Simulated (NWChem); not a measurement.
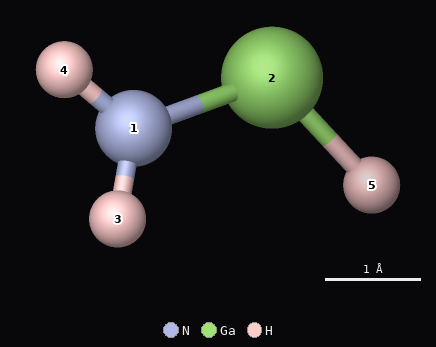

**Figure 1.** The structure (ball-and-stick view, seen at a tilt; atoms are numbered from 1 in the order of the input). Sticks mark near contacts.

## Single-point calculation, with input and output: GaNH₃

System: GaNH₃, multiplicity 4.
Method: HF/3-21G, UHF (NWChem 7.3.0).

The geometry is that of the parent species in another charge or spin state. The geometry comes from this level: PBE0-D4/def2-TZVP.

Input:
```python
from ase.io import read
from ase.calculators.nwchem import NWChem

atoms = read('work.xyz')

calc = NWChem(
    label='work',
    theory='scf',
    memory='2200 mb',
    basis='3-21G',
    basispar='spherical bse',
    scf={'nopen': '3', 'uhf': None, 'thresh': '1e-08', 'maxiter': '80'},
    task='energy',
)
atoms.calc = calc

print(f"energy = {atoms.get_potential_energy():.6f} eV")
```

File work.xyz:
```
5

N     -0.211900    -0.684000     0.064700
Ga     0.815500     0.782900     0.417000
H     -0.946800    -0.701300    -0.625100
H     -0.115200    -1.569300     0.532000
H      0.508200     2.097900    -0.430100
```

File work.nwi:
```
title "work"

permanent_dir work

scratch_dir work

start work

geometry units angstrom nocenter noautosym noautoz
  N  -2.1190000000000001e-01 -6.8400000000000005e-01 6.4699999999999994e-02
  Ga 8.1550000000000000e-01 7.8290000000000004e-01 4.1699999999999998e-01
  H  -9.4679999999999997e-01 -7.0130000000000003e-01 -6.2509999999999999e-01
  H  -1.1520000000000000e-01 -1.5692999999999999e+00 5.3200000000000003e-01
  H  5.0819999999999999e-01 2.0979000000000001e+00 -4.3009999999999998e-01
end

memory 2200 mb

basis spherical bse noprint
   * library 3-21G
end

scf
  nopen 3
  uhf
  thresh 1e-08
  maxiter 80
end

task scf energy
```

Hardware: 1 thread of AMD EPYC (Zen 5), 32 GiB of memory available, shared host.

Command:
```bash
export ASE_NWCHEM_COMMAND="nwchem PREFIX.nwi > PREFIX.nwo"
python run.py
```

Log:
```
energy = -53595.212116 eV
```

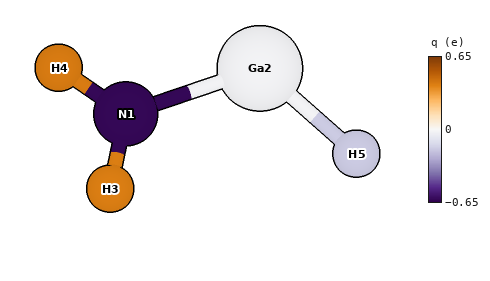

**Figure 2.** Mulliken charges, as the colour of each atom (ball-and-stick view, seen at a tilt; atoms are numbered from 1 in the order of the input; Mulliken charges depend strongly on the basis). By element: N −0.62, Ga −0.02 and H −0.17 to +0.41 e.

Summary:

| quantity | value |
| --- | --- |
| outcome | converged |
| total energy | −1969.587733 hartree |
| basis functions | 37 |
| ⟨S²⟩ | 3.759 |
| dipole moment | 6.79 D |
| wall time | 2 s |
| peak memory | 0.099 GiB |
